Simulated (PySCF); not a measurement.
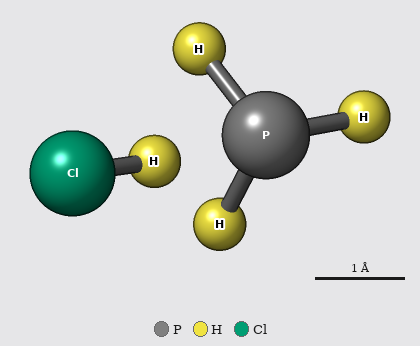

**Figure 1.** The structure as given in the input (ball-and-stick view, seen at a tilt).

## Run report: PH4Cl, geometry relaxation

- system: PH4Cl
- method: PBE0-D3(BJ)/def2-TZVPD geometry optimisation, gas phase (PySCF 2.14.0)

What the program printed
```
step   0  E = -803.68764622  max force = 0.011464
step   1  E = -803.68941450  max force = 0.003992
step   2  E = -803.68954887  max force = 0.000871
step   3  E = -803.68969254  max force = 0.002370
step   4  E = -803.68989619  max force = 0.003699
step   5  E = -803.69010837  max force = 0.003278
step   6  E = -803.69030654  max force = 0.001454
step   7  E = -803.69040615  max force = 0.001650
step   8  E = -803.69043443  max force = 0.000960
step   9  E = -803.69044802  max force = 0.000368
optimisation converged
```

Trajectory as extended XYZ (Å, eV, eV/Å), 10 frames, from step=0 to step=9
```
6
Properties=species:S:1:pos:R:3:forces:R:3 step=0 energy=-21869.45478
P     0.1368    0.2649    0.0501    0.0397   0.0973  -0.2895
H    -0.9556    0.0626   -0.8135   -0.0913  -0.0918  -0.2949
H    -0.6118   -0.1652    1.1397   -0.2046  -0.2753   0.5895
H    -0.2214    1.6076    0.2668    0.1563   0.3087   0.0134
H     1.4639   -1.6355   -0.3703   -0.0812   0.4671   0.0543
Cl    1.9224   -2.8191   -0.5338    0.1810  -0.5060  -0.0727
6
Properties=species:S:1:pos:R:3:forces:R:3 step=1 energy=-21869.50290
P    -0.0204    0.2198    0.0631   -0.2053   0.0342   0.0545
H    -1.1135    0.0541   -0.8285    0.0705   0.0064   0.0189
H    -0.7676   -0.1875    1.2015    0.0692   0.0250  -0.0562
H    -0.2630    1.6055    0.2682    0.0727  -0.0894  -0.0201
H     1.6150   -1.5972   -0.3809    0.0214  -0.1551  -0.0165
Cl    2.0280   -2.8184   -0.5539   -0.0285   0.1789   0.0194
6
Properties=species:S:1:pos:R:3:forces:R:3 step=2 energy=-21869.50655
P    -0.0285    0.2085    0.0638   -0.0418  -0.0069   0.0110
H    -1.1161    0.0545   -0.8311    0.0000   0.0022   0.0019
H    -0.7702   -0.1861    1.2048   -0.0009   0.0047  -0.0043
H    -0.2440    1.5953    0.2645    0.0448  -0.0189  -0.0102
H     1.6013   -1.5997   -0.3787   -0.0280   0.0045   0.0054
Cl    2.0387   -2.8061   -0.5549    0.0259   0.0144  -0.0037
6
Properties=species:S:1:pos:R:3:forces:R:3 step=3 energy=-21869.51046
P    -0.0413    0.1824    0.0645    0.0963  -0.0493  -0.0305
H    -1.1274    0.0562   -0.8321   -0.0578   0.0074  -0.0091
H    -0.7832   -0.1828    1.2106   -0.0614  -0.0021   0.0409
H    -0.1999    1.5751    0.2551    0.0153   0.0342  -0.0006
H     1.5703   -1.6031   -0.3734   -0.0680   0.1219   0.0222
Cl    2.0663   -2.7820   -0.5582    0.0755  -0.1120  -0.0229
6
Properties=species:S:1:pos:R:3:forces:R:3 step=4 energy=-21869.51601
P    -0.0663    0.1295    0.0656    0.1902  -0.0963  -0.0603
H    -1.1560    0.0651   -0.8295   -0.1025   0.0212  -0.0160
H    -0.8169   -0.1704    1.2213   -0.1080   0.0044   0.0747
H    -0.1127    1.5303    0.2356   -0.0080   0.0791   0.0073
H     1.5125   -1.6131   -0.3638   -0.0921   0.1765   0.0313
Cl    2.1241   -2.7339   -0.5653    0.1204  -0.1849  -0.0371
6
Properties=species:S:1:pos:R:3:forces:R:3 step=5 energy=-21869.52178
P    -0.1055    0.0647    0.0684    0.1686  -0.1125  -0.0554
H    -1.2011    0.0880   -0.8211   -0.0985   0.0360  -0.0112
H    -0.8696   -0.1424    1.2356   -0.1036   0.0228   0.0687
H    -0.0076    1.4656    0.2109   -0.0155   0.0798   0.0087
H     1.4534   -1.6345   -0.3546   -0.0563   0.1155   0.0201
Cl    2.1991   -2.6731   -0.5748    0.1053  -0.1416  -0.0309
6
Properties=species:S:1:pos:R:3:forces:R:3 step=6 energy=-21869.52717
P    -0.1605    0.0030    0.0743    0.0748  -0.0717  -0.0247
H    -1.2586    0.1283   -0.8066   -0.0508   0.0331   0.0011
H    -0.9357   -0.0957    1.2516   -0.0529   0.0294   0.0284
H     0.0875    1.3902    0.1868   -0.0170   0.0364   0.0057
H     1.4174   -1.6653   -0.3501    0.0368  -0.0073  -0.0070
Cl    2.2769   -2.6173   -0.5855    0.0092  -0.0199  -0.0034
6
Properties=species:S:1:pos:R:3:forces:R:3 step=7 energy=-21869.52988
P    -0.2083   -0.0338    0.0805   -0.0085   0.0046   0.0044
H    -1.3045    0.1679   -0.7924   -0.0020   0.0094   0.0068
H    -0.9877   -0.0511    1.2626   -0.0007   0.0114  -0.0074
H     0.1365    1.3366    0.1730   -0.0130  -0.0070   0.0020
H     1.4140   -1.6896   -0.3510    0.0848  -0.0710  -0.0213
Cl    2.3286   -2.5899   -0.5934   -0.0607   0.0526   0.0155
6
Properties=species:S:1:pos:R:3:forces:R:3 step=8 energy=-21869.53065
P    -0.2186   -0.0329    0.0824   -0.0315   0.0294   0.0113
H    -1.3161    0.1789   -0.7877    0.0112  -0.0021   0.0048
H    -1.0000   -0.0394    1.2641    0.0127   0.0000  -0.0127
H     0.1317    1.3367    0.1738   -0.0051  -0.0139   0.0000
H     1.4268   -1.6941   -0.3536    0.0494  -0.0490  -0.0132
Cl    2.3353   -2.5972   -0.5952   -0.0367   0.0356   0.0098
6
Properties=species:S:1:pos:R:3:forces:R:3 step=9 energy=-21869.53102
P    -0.2236   -0.0233    0.0839   -0.0189   0.0163   0.0062
H    -1.3221    0.1851   -0.7855    0.0082  -0.0030   0.0020
H    -1.0055   -0.0335    1.2650    0.0089  -0.0023  -0.0070
H     0.1186    1.3478    0.1772   -0.0007  -0.0055  -0.0003
H     1.4400   -1.6984   -0.3564    0.0070  -0.0130  -0.0025
Cl    2.3369   -2.6093   -0.5964   -0.0045   0.0074   0.0016
```

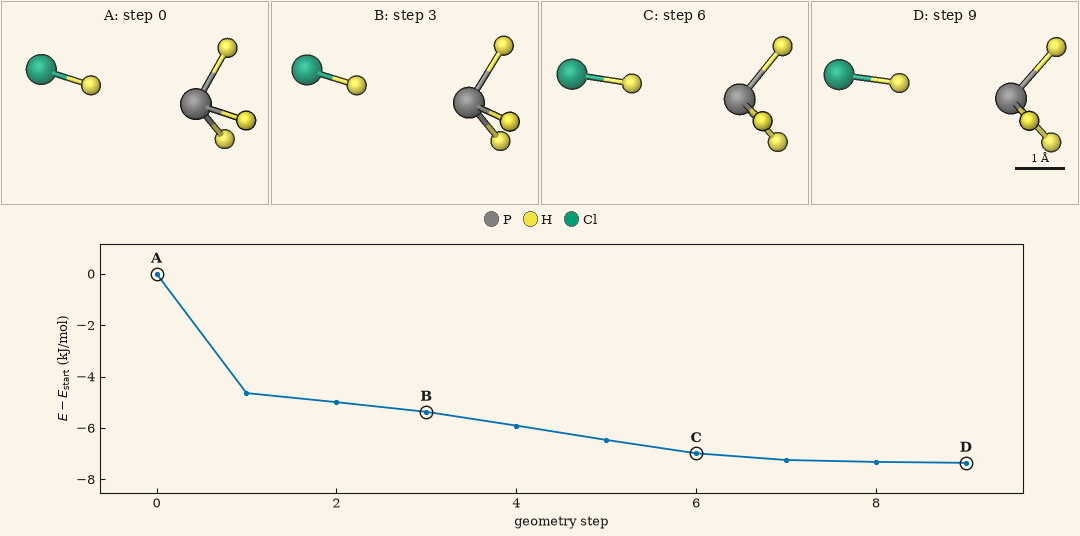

**Figure 2.** Frames of the relaxation (ball-and-stick view, seen at a tilt) above the curves, on which the letters mark them (steps are counted from 0).

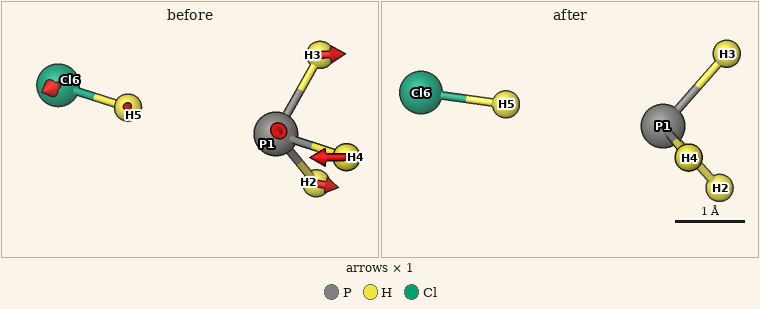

**Figure 3.** Before (left) and after (right) the relaxation, at one scale (ball-and-stick view, seen at a tilt). The red arrows give the displacements, at true length. Over 9 geometry steps the energy falls by 7.36 kJ/mol. The largest force component goes from 0.59 to 0.019 eV/Å. The largest move after the best rigid fit is that of H4, 0.56 Å. By element the largest moves are H 0.56 Å, Cl 0.39 Å, P 0.36 Å. Among the contacts that change: P1–H3 1.390 → 1.416 Å, H5–Cl6 1.280 → 1.301 Å, P1–H2 1.407 → 1.416 Å. Among the angles that change: H2–P1–H3 91.1° → 94.9°, H2–P1–H4 92.0° → 94.9°. (Atoms are counted from 1 in the order of the input.)

This output came from the following input.

Input
```
{"job": {"xc": "PBE0", "basis": "def2-TZVPD", "d3": "d3bj", "grid": 3, "kind": "geom", "shake": 0.01}, "charge": 0, "multiplicity": 1, "parts": [{"atoms": "0-4", "charge": 1, "multiplicity": 1}, {"atoms": "5-5", "charge": -1, "multiplicity": 1}]}
P      0.136795     0.264927     0.050081
H     -0.955622     0.062585    -0.813461
H     -0.611775    -0.165195     1.139683
H     -0.221373     1.607602     0.266779
H      1.463847    -1.635455    -0.370285
Cl     1.922363    -2.819143    -0.533797
```

The first line tells a small driver script what to run in PySCF; the rest is the geometry in Å.

Launched with:
```bash
OMP_NUM_THREADS=1 python <driver script> task.json out
```

Results in brief

| quantity | value |
| --- | --- |
| outcome | converged |
| total energy | −803.690448 hartree |
| dipole moment | 3.01 D |
| point group | C3v |
| hardware | 1 CPU thread, shared host |
| wall time | 41 s |
| peak memory | 0.55 GiB |

Hardware: one thread of Arm Neoverse V1. The machine was shared with other jobs.
